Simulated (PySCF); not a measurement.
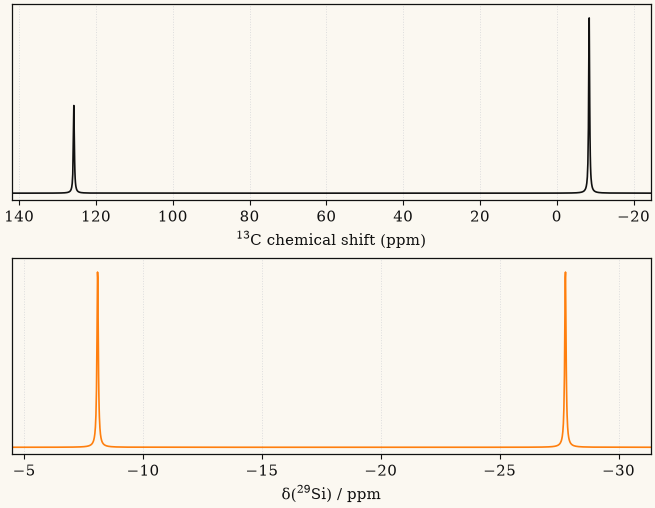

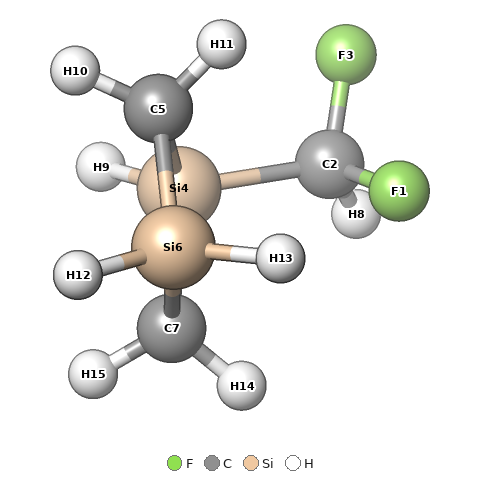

Spectrum and numbered structure of C₃H₈F₂Si₂, SMILES FC(F)[SiH]1C[SiH2]C1. GIAO shifts, PBE0/pcSseg-1 (IEF-PCM acetone) in PySCF, at a PBE0-D3(BJ)/def2-SVP geometry (no frequency check), against TMS for ¹³C and TMS for ²⁹Si computed at the same level. fully decoupled, line heights follow the number of nuclei, widths are arbitrary (no quadrupolar broadening); values of one conformer, averaged over nuclei that symmetry, rotation about single bonds or ring flips exchange, these motions taken as fast; other conformers aren't averaged in.

Which atoms give which ¹³C line?

Answer.
| δ (ppm) | nuclei | atoms |
| --- | --- | --- |
| 125.8 | 1 | C2 |
| −8.4 | 2 | C5, C7 |

Which atoms give which ²⁹Si line?

Answer.
```
δ (ppm)  nuclei  atoms
   −8.1       1    Si4
  −27.8       1    Si6
```

The PBE0/pcSseg-1 NMR shielding run behind this (15 atoms in its input) took 41 s of wall time on one thread of Arm Neoverse N1, with a peak memory of 0.95 GiB. The host was shared with other jobs.
